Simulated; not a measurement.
**In···C10H15 (InCp*): density, localisation and related maps**

The calculation's input:

```
crystal:
  periodic: [false, false, false]
  atoms:
    - {symbol: In, position_ang: [-0.010674, -0.006656, -2.456349]}
    - {symbol: C, position_ang: [-2.060858, -1.775832, 0.113479]}
    - {symbol: C, position_ang: [-0.927973, -0.799470, -0.023891]}
    - {symbol: C, position_ang: [0.473899, -1.129946, -0.029217]}
    - {symbol: C, position_ang: [1.050236, -2.510747, 0.100973]}
    - {symbol: C, position_ang: [1.221189, 0.101338, -0.036877]}
    - {symbol: C, position_ang: [2.712921, 0.228442, 0.083408]}
    - {symbol: C, position_ang: [0.280887, 1.192740, -0.035754]}
    - {symbol: C, position_ang: [0.627163, 2.649132, 0.086213]}
    - {symbol: C, position_ang: [-1.047398, 0.635846, -0.027316]}
    - {symbol: C, position_ang: [-2.327404, 1.410275, 0.105125]}
    - {symbol: H, position_ang: [-2.296336, -1.977343, 1.182750]}
    - {symbol: H, position_ang: [-1.826875, -2.754746, -0.350966]}
    - {symbol: H, position_ang: [-2.994065, -1.401090, -0.352855]}
    - {symbol: H, position_ang: [2.066363, -2.580847, -0.335996]}
    - {symbol: H, position_ang: [0.421116, -3.275838, -0.396999]}
    - {symbol: H, position_ang: [1.138334, -2.815248, 1.168096]}
    - {symbol: H, position_ang: [3.094301, 1.147592, -0.405053]}
    - {symbol: H, position_ang: [3.032550, 0.276509, 1.148658]}
    - {symbol: H, position_ang: [3.243132, -0.632769, -0.370217]}
    - {symbol: H, position_ang: [1.591698, 2.891476, -0.403514]}
    - {symbol: H, position_ang: [0.723755, 2.956362, 1.151823]}
    - {symbol: H, position_ang: [-0.147181, 3.301400, -0.364908]}
    - {symbol: H, position_ang: [-2.249512, 2.423095, -0.338242]}
    - {symbol: H, position_ang: [-2.609944, 1.548645, 1.172958]}
    - {symbol: H, position_ang: [-3.179306, 0.897670, -0.385338]}
basis:
  gaussian: {orbitals: def2-TZVP, fitting: {mean_field: def2-universal-jkfit}, initial_orbitals: start.molden}
hamiltonian: {xc: pbe0, dispersion: d4}
scf: {omitted_lower_state_checks: [starts]}
output: {forces: true, orbitals: {seedname: orbitals}}
```

Command:

```sh
dft run in.yaml --threads 2 --pin off --events-out ev --progress --plain --max-ram 22528MiB --backend cuda --devices 0, --max-vram 18GiB
```

Geometry: PBE-D4/def2-SVP; core potentials replace the inner electrons of In; not at a stationary point (largest force 0.6 eV/Å).

Computed with RKS PBE0-D4/def2-TZVP.

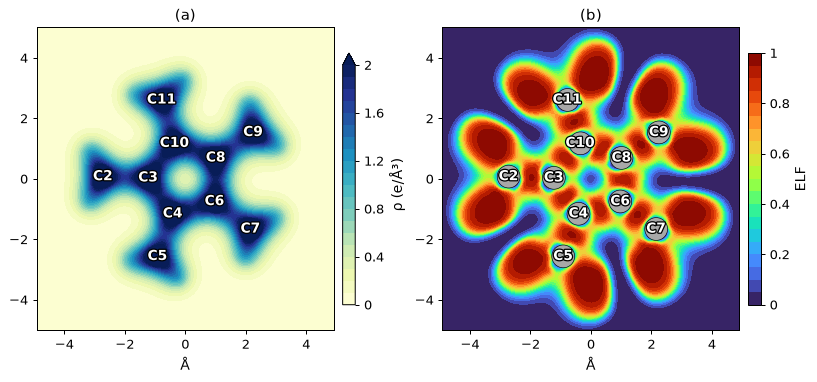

Figure 1. (a) electron density; (b) electron localisation function on the plane of atoms C3, C10 and C8. Grey discs cover the atomic cores in the ELF map.

What do the fields say about this system?

- Atoms in the plane: C.
- C–C (1.44 Å): ρ is about 1.9 e/Å³ halfway; the ELF peaks at about 0.95 between the atoms; a covalent bond.
- C–C (1.50 Å): the density is about 1.7 e/Å³ at the midpoint; the ELF peaks at about 0.95 between the atoms, as expected for localised, covalent bonding.

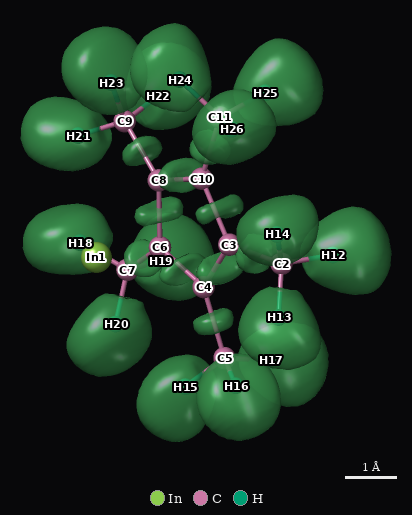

Figure 2. Isosurface of the electron localisation function at 0.85 (green), seen at an oblique angle. Only the valence region is drawn (cores and ρ < 0.01 e/Å³ removed).

What do the ELF domains correspond to?

The ELF exceeds this value in ten regions between bonded C–C atoms (shared pairs) and 15 regions around hydrogen nuclei. Profiles from the grid: C8···In1 (2.72 Å): the ELF dips to about 0.10 between them.

Time and hardware: the PBE0-D4/def2-TZVP single point behind this (26 atoms in its input) took 2.8 s on one NVIDIA H100 GPU, with 2 threads of AMD EPYC 7R13. The host and GPU were shared with other jobs. The program was a development build.
